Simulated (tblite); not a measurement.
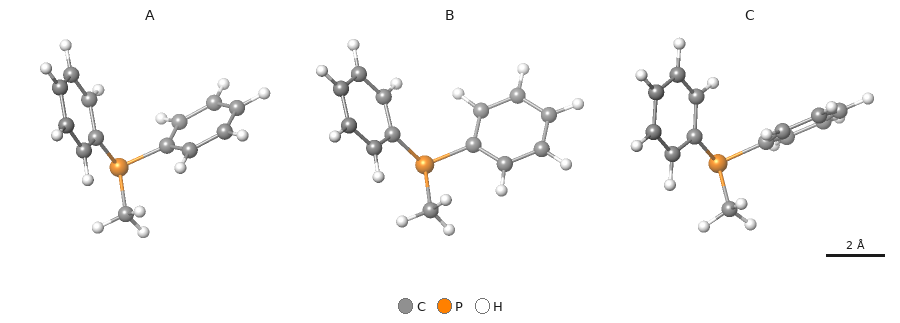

3 geometries from one relaxation of C13H13P, in shuffled order. A ball-and-stick model, seen at a tilt.

All numbers below come from GFN2-xTB geometry optimisation, gas phase (tblite). 

**Order the frames from highest to lowest energy.**

B, A, C. They are steps 0, 123, 226, at +64.6 kJ/mol, +8.08 kJ/mol relative to the last. After 226 geometry steps the energy has fallen by 64.6 kJ/mol. The largest move after the best rigid fit is that of an H atom, 2.61 Å. By element the largest moves are H 2.61 Å, C 1.57 Å, P 0.45 Å. Near-neighbour distances that change, for instance: C–H 1.129 → 1.089 Å, C–P 1.889 → 1.855 Å, C–C 1.357 → 1.384 Å, C–H 1.099 → 1.081 Å. Bond angles that change, for instance: C–P–C 113.1° → 98.6°, P–C–H 103.3° → 111.6°, C–P–C 105.1° → 97.0°. Groups turn about C–P by about 75°.
